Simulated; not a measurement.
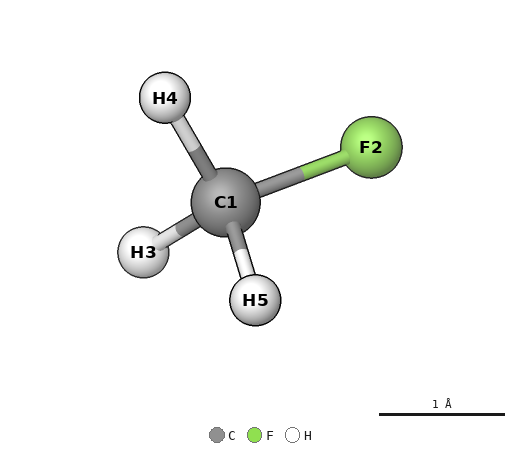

The view is orthographic, and the bar gives the scale. Computed geometry: PBE0-D4/def2-TZVP optimisation. No frequency run is at hand to confirm it as a minimum.

Give an XYZ file in the frame of the picture: x to the right, y up, z towards the viewer, origin at the mean of the atomic positions.

```xyz
5
CH3F
C   -0.05  -0.02   0.03
F    1.11   0.42  -0.56
H   -0.71  -0.42  -0.75
H   -0.54   0.82   0.53
H    0.19  -0.80   0.75
```

Run time: the PBE0-D4/def2-TZVP relaxation behind this (5 atoms in its input) took 1.1 s on 4 threads of Intel Xeon 6975P-C. The host was shared, so the time is rough. The program was a development build.
